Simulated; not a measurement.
# Heat capacity of Ti₂CF₂ from its phonons

A single layer of Ti₂CF₂ with a hexagonal cell, 4.8 Å from its lowest to its highest nuclei, a = 3.055 Å in the plane. The phonons behind the curve were computed with PBE by density-functional perturbation theory on 4 × 4 × 1 wavevectors (a plane-wave cutoff of 420 eV and 20 × 20 × 1 k-points).

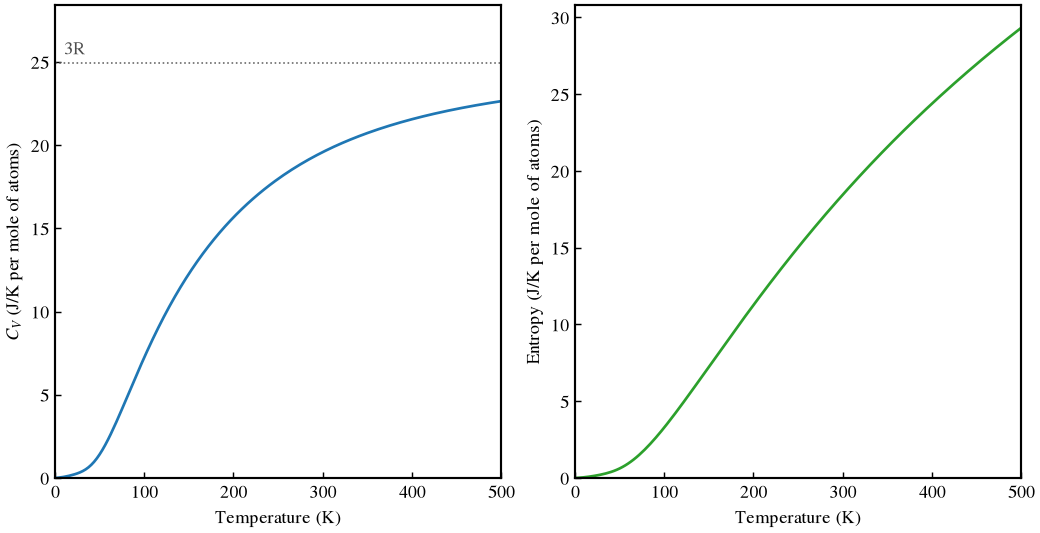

At 300 K the heat capacity is 19.6 J/K per mole of atoms, 78 % of the classical 3R = 24.9. Half of 3R is reached at 153 K and 90 % at 478 K. The highest phonon frequency is 678 cm⁻¹, which corresponds to 976 K: far below that temperature the stiffest modes are hardly excited. The vibrational entropy at 300 K is 18.4 J/K per mole of atoms. All of this is harmonic, at constant volume.

Cost of the run (DFPT phonons, PBE, Ti2CF2, 5 atoms, k-mesh 20×20×1, cutoff 420 eV, q-mesh 4×4×1): 9.3 min of wall time on 8 threads of Intel Xeon 6975P-C (Granite Rapids), shared host.
